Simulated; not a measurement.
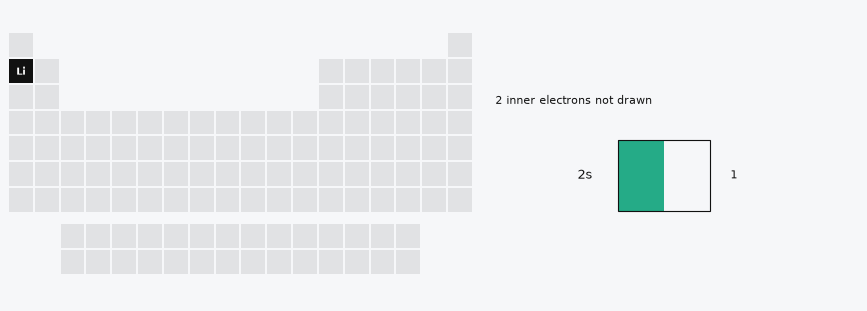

Figure 1. Left, the place of lithium in the periodic table; right, the outer shells as the input fills them: a box for each of the 2l + 1 orbitals, shaded by the share of the shell that is filled, with the electron count at the right.

# Atomic calculation for Li

- system: Li, configuration [He] 2s1.
- method: non-relativistic Kohn-Sham, TPSS, spin-polarised, spherical densities, point nucleus (a radial solver)

Input:
```
Z 3
configuration [He] 2s1
relativity non-relativistic
functional tpss,tpss
spin polarised
nucleus point
```

Energies in input and log are in hartree, lengths in bohr.

Output:
```
1s      1   1.0000          -1.94025856
2s      1   1.0000          -0.11789846
1s      2   1.0000          -1.93244763
2s      2   0.0000          -0.26877078
Etot -7.489113133905699
Ekin 7.444005043356006
Encl -17.16351808174606
Eh 4.06828114510669
Exc -1.837881240622336
err 0.02804015563556701
it 122
```

Outcome:

| quantity | value |
| --- | --- |
| outcome | not converged |
| total energy | −7.489113 hartree |
| kinetic energy | 7.444005 hartree |
| electron–nucleus energy | −17.163518 hartree |
| Hartree energy | 4.068281 hartree |
| exchange–correlation energy | −1.837881 hartree |
| SCF iterations | 122 |
| hardware | 1 CPU thread, shared host |
| wall time | 0.64 s |

Diagnosis:

The run did not meet its convergence test in 122 iterations, so its last values are not results.
